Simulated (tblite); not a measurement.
## Geometry relaxation of C5H13OPSi2 (part 3 of 4)

C5H13OPSi2; GFN2-xTB geometry optimisation, gas phase (tblite 0.8.0). It belongs to a series of runs on one base structure; here: constitutional isomer.

Geometry of the input (Å):
```
P  4.5364  0.4027  -0.5465
Si 2.5957  -0.1462  0.3028
C  1.3125  1.2187  0.2710
Si 0.0777  -0.1688  0.0734
O  -1.3327  0.1553  -0.7863
C  -2.3579  0.1670  0.1677
C  -3.6659  0.8133  -0.0796
C  -3.5333  -0.6669  -0.3166
C  1.4337  -1.0927  -0.8265
H  5.2204  -0.8113  -0.9334
H  5.2869  1.0380  0.5423
H  2.6169  -0.7198  1.6631
H  1.3898  1.8564  -0.6240
H  1.1494  1.7368  1.2307
H  -0.2157  -0.8982  1.3362
H  -1.9897  -0.0339  1.2141
H  -4.2397  1.0535  0.8687
H  -3.8803  1.4478  -0.9458
H  -3.5235  -0.9364  -1.4054
H  -3.8580  -1.4108  0.4307
H  1.5234  -0.8327  -1.8924
H  1.4434  -2.1526  -0.5466
```

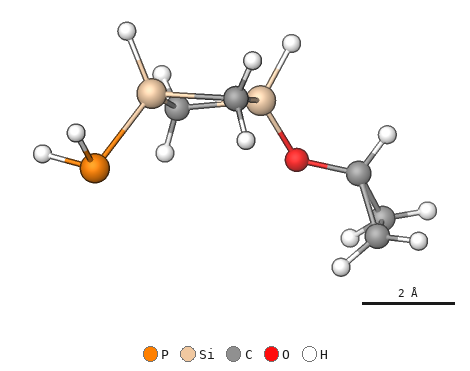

Figure 1. The geometry at step 143 of the log (ball-and-stick view, seen at a tilt).

Trajectory as extended XYZ, continued
```
22
Properties=species:S:1:pos:R:3:forces:R:3 step=110 energy=-744.37880
P     3.6650    0.8533   -1.5624   -0.0050   0.0020  -0.0010
Si    2.7485   -0.1337    0.2307    0.0060  -0.0040   0.0050
C     1.4210    0.9338    1.1057   -0.0130  -0.0060   0.0020
Si    0.1253   -0.4434    0.8290    0.0060  -0.0090   0.0020
O    -1.1493   -0.0504   -0.0818   -0.0150  -0.0060   0.0050
C    -2.4862    0.0946    0.2314   -0.0100  -0.0030  -0.0010
C    -3.3297    0.9450   -0.6644    0.0070  -0.0040  -0.0080
C    -3.4865   -0.5503   -0.6780   -0.0100   0.0020   0.0090
C     1.3923   -1.4044   -0.2181    0.0070   0.0100   0.0050
H     4.5648   -0.1727   -1.7925    0.0010   0.0010  -0.0020
H     4.5912    1.5738   -0.8289    0.0030   0.0010   0.0050
H     3.7181   -0.6865    1.1920    0.0090   0.0020   0.0030
H     1.2046    1.8707    0.5986   -0.0040  -0.0030  -0.0100
H     1.6380    1.1754    2.1410    0.0010   0.0030  -0.0010
H    -0.2640   -1.1031    2.0770    0.0020  -0.0030  -0.0030
H    -2.6860    0.1027    1.2969    0.0080  -0.0050  -0.0010
H    -4.1093    1.5454   -0.2215    0.0180   0.0030  -0.0040
H    -2.8381    1.4009   -1.5087   -0.0060   0.0050  -0.0080
H    -3.0986   -1.0851   -1.5307   -0.0040   0.0130   0.0120
H    -4.3728   -0.9851   -0.2432    0.0000  -0.0010  -0.0040
H     1.1561   -1.4392   -1.2781    0.0000  -0.0090   0.0060
H     1.5852   -2.4222    0.1035    0.0000   0.0090  -0.0090
22
Properties=species:S:1:pos:R:3:forces:R:3 step=117 energy=-744.37963
P     3.6344    0.8696   -1.5670   -0.0080   0.0020   0.0030
Si    2.7496   -0.1347    0.2337   -0.0010   0.0080  -0.0180
C     1.4198    0.9241    1.1166    0.0000   0.0080  -0.0010
Si    0.1271   -0.4557    0.8442   -0.0090  -0.0290  -0.0040
O    -1.1514   -0.0839   -0.0699    0.0070  -0.0140  -0.0140
C    -2.4879    0.0890    0.2298    0.0090  -0.0020   0.0070
C    -3.3093    0.9494   -0.6774   -0.0010  -0.0070   0.0030
C    -3.4944   -0.5425   -0.6822    0.0080   0.0070  -0.0030
C     1.3966   -1.4115   -0.2058   -0.0120  -0.0100   0.0100
H     4.5371   -0.1471   -1.8252   -0.0040  -0.0050   0.0060
H     4.5682    1.5860   -0.8396    0.0070   0.0070   0.0020
H     3.7387   -0.6748    1.1813    0.0060  -0.0060   0.0090
H     1.1991    1.8602    0.6106   -0.0060   0.0140  -0.0110
H     1.6404    1.1658    2.1510   -0.0010   0.0070   0.0060
H    -0.2476   -1.1105    2.1002   -0.0090  -0.0010  -0.0210
H    -2.6947    0.1074    1.2935   -0.0060   0.0020   0.0080
H    -4.0787    1.5681   -0.2441   -0.0080   0.0180   0.0190
H    -2.8077    1.3905   -1.5236    0.0110  -0.0010  -0.0070
H    -3.1101   -1.0831   -1.5323    0.0010  -0.0180   0.0060
H    -4.3897   -0.9634   -0.2520    0.0010   0.0150  -0.0040
H     1.1580   -1.4565   -1.2647   -0.0040   0.0100   0.0000
H     1.5921   -2.4270    0.1204    0.0170  -0.0030   0.0040
22
Properties=species:S:1:pos:R:3:forces:R:3 step=124 energy=-744.38155
P     3.5584    0.9101   -1.5636    0.0540   0.0140  -0.0030
Si    2.7480   -0.1378    0.2435   -0.0280   0.0350   0.0290
C     1.4065    0.9112    1.1267    0.0300  -0.0030  -0.0110
Si    0.1319   -0.4892    0.8629   -0.0170  -0.0080  -0.0040
O    -1.1522   -0.1760   -0.0650    0.0100  -0.0020   0.0090
C    -2.4788    0.0738    0.2260    0.0220  -0.0100  -0.0070
C    -3.2540    0.9615   -0.6965    0.0030  -0.0230  -0.0030
C    -3.5062   -0.5211   -0.6865   -0.0040   0.0070   0.0030
C     1.4110   -1.4350   -0.1825    0.0030   0.0070   0.0050
H     4.4557   -0.0941   -1.8860   -0.0040   0.0110   0.0140
H     4.5150    1.6151   -0.8505   -0.0120  -0.0160  -0.0310
H     3.7624   -0.6565    1.1799   -0.0270   0.0100  -0.0250
H     1.1793    1.8423    0.6116   -0.0100  -0.0200   0.0110
H     1.6285    1.1640    2.1588   -0.0210  -0.0030  -0.0120
H    -0.2274   -1.1365    2.1255   -0.0250  -0.0100   0.0090
H    -2.6954    0.1185    1.2871    0.0290  -0.0030   0.0080
H    -3.9919    1.6211   -0.2667   -0.0060  -0.0070  -0.0190
H    -2.7341    1.3668   -1.5497    0.0210   0.0130   0.0190
H    -3.1339   -1.0897   -1.5242   -0.0190   0.0060   0.0030
H    -4.4232   -0.8993   -0.2629   -0.0060   0.0150   0.0090
H     1.1645   -1.4850   -1.2396    0.0160  -0.0140   0.0080
H     1.6255   -2.4447    0.1492   -0.0090  -0.0010  -0.0090
22
Properties=species:S:1:pos:R:3:forces:R:3 step=130 energy=-744.38648
P     3.5499    0.9662   -1.5459   -0.0140  -0.0290  -0.0220
Si    2.7358   -0.1177    0.2428    0.0100  -0.0190  -0.0410
C     1.3680    0.9020    1.1112   -0.0580  -0.0120   0.0040
Si    0.1295   -0.5412    0.8721   -0.0050   0.0390  -0.0260
O    -1.1592   -0.3088   -0.0762   -0.0280   0.0310   0.0200
C    -2.4630    0.0423    0.2205   -0.0240  -0.0080  -0.0090
C    -3.1909    0.9683   -0.7060    0.0300   0.0170   0.0280
C    -3.5400   -0.4928   -0.6731    0.0040   0.0100   0.0030
C     1.4328   -1.4557   -0.1674    0.0090   0.0090  -0.0430
H     4.4253   -0.0418   -1.9090   -0.0060  -0.0160   0.0080
H     4.5285    1.6254   -0.8253    0.0200   0.0270   0.0120
H     3.7631   -0.6224    1.1669    0.0100   0.0050   0.0390
H     1.1198    1.8138    0.5720   -0.0430  -0.0080   0.0040
H     1.5761    1.1900    2.1362    0.0030  -0.0190   0.0190
H    -0.2307   -1.1758    2.1419    0.0050   0.0100   0.0010
H    -2.6605    0.1201    1.2839    0.0030  -0.0110  -0.0100
H    -3.8874    1.6711   -0.2733    0.0320   0.0020  -0.0200
H    -2.6573    1.3426   -1.5653    0.0170  -0.0290   0.0170
H    -3.2203   -1.1009   -1.5041    0.0010   0.0090  -0.0100
H    -4.4814   -0.7919   -0.2395    0.0170  -0.0140   0.0290
H     1.1793   -1.5109   -1.2219    0.0090  -0.0150  -0.0210
H     1.6722   -2.4624    0.1570    0.0100   0.0230   0.0180
22
Properties=species:S:1:pos:R:3:forces:R:3 step=136 energy=-744.39213
P     3.5670    1.0080   -1.5196   -0.0360  -0.0040   0.0120
Si    2.7260   -0.0984    0.2458   -0.0270   0.0310  -0.0410
C     1.3131    0.8960    1.0778   -0.0150   0.0210   0.0000
Si    0.1237   -0.5844    0.8525    0.0270  -0.0450   0.0250
O    -1.1869   -0.4384   -0.0799   -0.0120   0.0200  -0.0200
C    -2.4600    0.0008    0.2269   -0.0080   0.0030   0.0110
C    -3.1205    0.9708   -0.7010   -0.0330  -0.0250  -0.0050
C    -3.5823   -0.4609   -0.6512    0.0190   0.0310   0.0300
C     1.4539   -1.4592   -0.1863    0.0270  -0.0040   0.0130
H     4.4143   -0.0101   -1.9179    0.0180  -0.0150   0.0330
H     4.5616    1.6358   -0.7884   -0.0020  -0.0230  -0.0140
H     3.7264   -0.5876    1.2095   -0.0020   0.0200   0.0060
H     1.0319    1.7778    0.5055    0.0080   0.0200   0.0310
H     1.5013    1.2204    2.0966   -0.0170  -0.0060  -0.0190
H    -0.2048   -1.2081    2.1378    0.0180  -0.0020  -0.0110
H    -2.6365    0.1074    1.2905   -0.0210  -0.0340   0.0210
H    -3.7581    1.7309   -0.2760    0.0280   0.0110  -0.0220
H    -2.5542    1.2870   -1.5622   -0.0220  -0.0060  -0.0150
H    -3.3206   -1.1005   -1.4808   -0.0220   0.0380   0.0430
H    -4.5353   -0.6837   -0.1926    0.0640   0.0040  -0.0460
H     1.2152   -1.5293   -1.2426   -0.0030  -0.0100  -0.0230
H     1.7145   -2.4547    0.1531    0.0120  -0.0250  -0.0080
22
Properties=species:S:1:pos:R:3:forces:R:3 step=143 energy=-744.39569
P     3.5884    1.0179   -1.5085    0.0190  -0.0240   0.0060
Si    2.7128   -0.0794    0.2429   -0.0150   0.0050  -0.0030
C     1.2756    0.8982    1.0514    0.0200   0.0230  -0.0020
Si    0.1244   -0.6107    0.8324    0.0100  -0.0190   0.0200
O    -1.1936   -0.4770   -0.0916   -0.0220  -0.0150   0.0090
C    -2.4537   -0.0127    0.2335   -0.0010   0.0140  -0.0010
C    -3.0981    0.9743   -0.6888   -0.0220   0.0020  -0.0120
C    -3.5967   -0.4428   -0.6301   -0.0060  -0.0090  -0.0110
C     1.4707   -1.4636   -0.2054   -0.0030   0.0010   0.0140
H     4.4270   -0.0167   -1.8814   -0.0030  -0.0270  -0.0080
H     4.5889    1.6219   -0.7668   -0.0170   0.0170   0.0060
H     3.6919   -0.5558    1.2361   -0.0040   0.0240  -0.0100
H     0.9817    1.7700    0.4710   -0.0070   0.0100  -0.0040
H     1.4499    1.2398    2.0664   -0.0050  -0.0220   0.0120
H    -0.1864   -1.2298    2.1245    0.0180  -0.0150  -0.0230
H    -2.6210    0.0849    1.3001    0.0120   0.0130  -0.0050
H    -3.7055    1.7616   -0.2698    0.0090  -0.0130   0.0130
H    -2.5339    1.2630   -1.5612    0.0020   0.0060   0.0000
H    -3.3690   -1.0885   -1.4627    0.0190   0.0050  -0.0150
H    -4.5464   -0.6448   -0.1607   -0.0150   0.0130   0.0080
H     1.2398   -1.5326   -1.2646   -0.0020   0.0010   0.0170
H     1.7429   -2.4579    0.1311    0.0140   0.0110  -0.0120
22
Properties=species:S:1:pos:R:3:forces:R:3 step=150 energy=-744.39825
P     3.5597    1.0180   -1.5314   -0.0040   0.0140  -0.0050
Si    2.6966   -0.0632    0.2356    0.0350  -0.0040   0.0160
C     1.2537    0.8908    1.0609   -0.0110  -0.0060   0.0090
Si    0.1227   -0.6349    0.8422   -0.0100  -0.0230   0.0070
O    -1.1971   -0.5119   -0.0827   -0.0010  -0.0040   0.0270
C    -2.4481   -0.0146    0.2331    0.0230   0.0100  -0.0070
C    -3.0670    0.9802   -0.7001    0.0240   0.0110   0.0210
C    -3.5948   -0.4251   -0.6345    0.0040   0.0070  -0.0020
C     1.4805   -1.4764   -0.1899   -0.0090   0.0200   0.0020
H     4.4004   -0.0182   -1.8989    0.0060   0.0020   0.0260
H     4.5544    1.6468   -0.7990   -0.0250  -0.0320  -0.0220
H     3.6914   -0.5102    1.2268    0.0010   0.0140  -0.0050
H     0.9454    1.7735    0.5045   -0.0120  -0.0160   0.0040
H     1.4299    1.2059    2.0843    0.0200   0.0080  -0.0020
H    -0.1753   -1.2686    2.1311    0.0050   0.0090  -0.0270
H    -2.6162    0.0937    1.2991    0.0030   0.0150  -0.0290
H    -3.6572    1.7833   -0.2870    0.0040  -0.0080   0.0070
H    -2.4918    1.2498   -1.5720   -0.0050   0.0120   0.0120
H    -3.3691   -1.0743   -1.4647   -0.0220  -0.0290  -0.0010
H    -4.5503   -0.6022   -0.1671   -0.0190  -0.0130  -0.0210
H     1.2447   -1.5618   -1.2459   -0.0030   0.0030  -0.0200
H     1.7772   -2.4611    0.1531   -0.0030   0.0110   0.0090
22
Properties=species:S:1:pos:R:3:forces:R:3 step=156 energy=-744.40045
P     3.4925    1.0184   -1.5696   -0.0030  -0.0130   0.0220
Si    2.6833   -0.0491    0.2320    0.0080  -0.0110   0.0040
C     1.2398    0.8773    1.0895    0.0060  -0.0050   0.0030
Si    0.1236   -0.6601    0.8711   -0.0070   0.0150  -0.0120
O    -1.1989   -0.5554   -0.0510   -0.0040   0.0160  -0.0130
C    -2.4398   -0.0173    0.2331   -0.0160  -0.0130  -0.0060
C    -3.0174    0.9840   -0.7186    0.0020  -0.0020  -0.0040
C    -3.5825   -0.4077   -0.6511    0.0040   0.0010  -0.0070
C     1.4835   -1.4835   -0.1694    0.0060  -0.0020  -0.0110
H     4.3485   -0.0109   -1.9211   -0.0030  -0.0030   0.0050
H     4.4855    1.6724   -0.8607   -0.0050   0.0090  -0.0100
H     3.7058   -0.4684    1.2079   -0.0010   0.0110  -0.0160
H     0.9100    1.7677    0.5589   -0.0060  -0.0180  -0.0020
H     1.4366    1.1725    2.1149    0.0020   0.0180   0.0030
H    -0.1593   -1.3009    2.1561   -0.0170  -0.0100   0.0290
H    -2.6240    0.1156    1.2930   -0.0010  -0.0120   0.0020
H    -3.5933    1.8024   -0.3159   -0.0070  -0.0010   0.0010
H    -2.4267    1.2384   -1.5843    0.0070  -0.0050   0.0080
H    -3.3593   -1.0727   -1.4705    0.0030   0.0060   0.0090
H    -4.5544   -0.5612   -0.2076    0.0200   0.0180   0.0070
H     1.2391   -1.5824   -1.2230    0.0090  -0.0090   0.0060
H     1.7971   -2.4596    0.1840    0.0030   0.0120  -0.0150
22
Properties=species:S:1:pos:R:3:forces:R:3 step=162 energy=-744.40201
P     3.3667    1.0306   -1.6122   -0.0020  -0.0230   0.0210
Si    2.6661   -0.0416    0.2323    0.0010  -0.0020  -0.0050
C     1.2307    0.8462    1.1435   -0.0020  -0.0110  -0.0100
Si    0.1207   -0.6945    0.9047    0.0090   0.0010   0.0070
O    -1.1848   -0.5758   -0.0407    0.0090   0.0020   0.0130
C    -2.4189   -0.0111    0.2224    0.0180   0.0290   0.0010
C    -2.9569    0.9971   -0.7461    0.0020  -0.0090   0.0100
C    -3.5531   -0.3814   -0.6791    0.0000  -0.0090   0.0240
C     1.4935   -1.5102   -0.1286    0.0010  -0.0070   0.0070
H     4.2408    0.0216   -1.9794   -0.0050   0.0080  -0.0030
H     4.3656    1.7279   -0.9547   -0.0050   0.0070  -0.0040
H     3.7462   -0.4162    1.1622    0.0050  -0.0050  -0.0050
H     0.8785    1.7463    0.6448    0.0010  -0.0060  -0.0010
H     1.4476    1.1168    2.1726   -0.0080  -0.0040  -0.0260
H    -0.1883   -1.3394    2.1842   -0.0110   0.0000  -0.0110
H    -2.6155    0.1335    1.2786   -0.0020  -0.0150  -0.0040
H    -3.5252    1.8279   -0.3559    0.0130  -0.0130  -0.0250
H    -2.3429    1.2348   -1.6006   -0.0070  -0.0050   0.0160
H    -3.3306   -1.0662   -1.4817   -0.0060   0.0270  -0.0200
H    -4.5334   -0.5041   -0.2463   -0.0140  -0.0040  -0.0050
H     1.2517   -1.6561   -1.1774   -0.0070   0.0290   0.0090
H     1.8312   -2.4667    0.2549    0.0100   0.0090   0.0110
22
Properties=species:S:1:pos:R:3:forces:R:3 step=169 energy=-744.40344
P     3.2360    1.0386   -1.6433    0.0040  -0.0170   0.0110
Si    2.6535   -0.0384    0.2392    0.0140   0.0220  -0.0110
C     1.2204    0.8139    1.1865   -0.0030   0.0090   0.0120
Si    0.1210   -0.7322    0.9393   -0.0060  -0.0040   0.0240
O    -1.1666   -0.5970   -0.0286    0.0040  -0.0040   0.0120
C    -2.3917   -0.0039    0.2142    0.0000  -0.0020   0.0020
C    -2.8939    1.0089   -0.7677   -0.0100  -0.0040   0.0050
C    -3.5215   -0.3560   -0.7000   -0.0110   0.0140  -0.0190
C     1.5084   -1.5369   -0.0832   -0.0080   0.0000   0.0120
H     4.1273    0.0554   -2.0385    0.0010   0.0140  -0.0040
H     4.2390    1.7853   -1.0476   -0.0140  -0.0120   0.0050
H     3.7824   -0.3723    1.1263   -0.0060  -0.0030  -0.0080
H     0.8444    1.7172    0.7124    0.0120   0.0120  -0.0130
H     1.4518    1.0694    2.2158   -0.0050  -0.0060  -0.0070
H    -0.2215   -1.3821    2.2081    0.0040   0.0040  -0.0140
H    -2.6025    0.1479    1.2666    0.0050  -0.0050  -0.0020
H    -3.4501    1.8555   -0.3961    0.0090   0.0010   0.0030
H    -2.2622    1.2261   -1.6146   -0.0050  -0.0090   0.0090
H    -3.3040   -1.0425   -1.5023    0.0000  -0.0050  -0.0040
H    -4.5116   -0.4562   -0.2828    0.0100   0.0040  -0.0040
H     1.2616   -1.7052   -1.1270    0.0060  -0.0070  -0.0010
H     1.8695   -2.4761    0.3206   -0.0010  -0.0030  -0.0100
22
Properties=species:S:1:pos:R:3:forces:R:3 step=176 energy=-744.40433
P     3.0797    1.0459   -1.6765    0.0050   0.0100  -0.0040
Si    2.6349   -0.0338    0.2391   -0.0130  -0.0010   0.0020
C     1.2166    0.7892    1.2355    0.0070  -0.0030  -0.0010
Si    0.1215   -0.7606    0.9835    0.0060  -0.0100  -0.0030
O    -1.1528   -0.6327   -0.0029   -0.0180   0.0010   0.0100
C    -2.3674   -0.0055    0.2063   -0.0060  -0.0040  -0.0060
C    -2.8158    1.0148   -0.7938    0.0030  -0.0080   0.0090
C    -3.4861   -0.3299   -0.7325   -0.0010   0.0190  -0.0060
C     1.5151   -1.5615   -0.0345    0.0020   0.0030   0.0080
H     3.9925    0.1014   -2.1125    0.0060  -0.0040  -0.0040
H     4.0778    1.8374   -1.1339   -0.0040   0.0040   0.0030
H     3.8149   -0.3297    1.0709   -0.0020   0.0010  -0.0040
H     0.8307    1.7061    0.7956    0.0000  -0.0070  -0.0010
H     1.4702    1.0132    2.2668   -0.0010   0.0060  -0.0050
H    -0.2387   -1.4095    2.2472    0.0040   0.0040  -0.0040
H    -2.5978    0.1591    1.2529   -0.0040  -0.0030  -0.0060
H    -3.3517    1.8830   -0.4426    0.0040  -0.0080  -0.0010
H    -2.1554    1.2022   -1.6257   -0.0050   0.0060   0.0010
H    -3.2746   -1.0282   -1.5266    0.0090   0.0020   0.0060
H    -4.4880   -0.3955   -0.3370    0.0110   0.0000   0.0000
H     1.2637   -1.7641   -1.0711   -0.0020  -0.0010  -0.0010
H     1.9002   -2.4818    0.3894    0.0000  -0.0080   0.0080
```

Time and hardware: the GFN2-xTB geometry optimisation behind this (22 atoms in its input) needed 11 s of wall time on one thread of Intel Xeon at 2.5 GHz, with a peak memory of 0.18 GiB. The host was shared, so the time is rough.
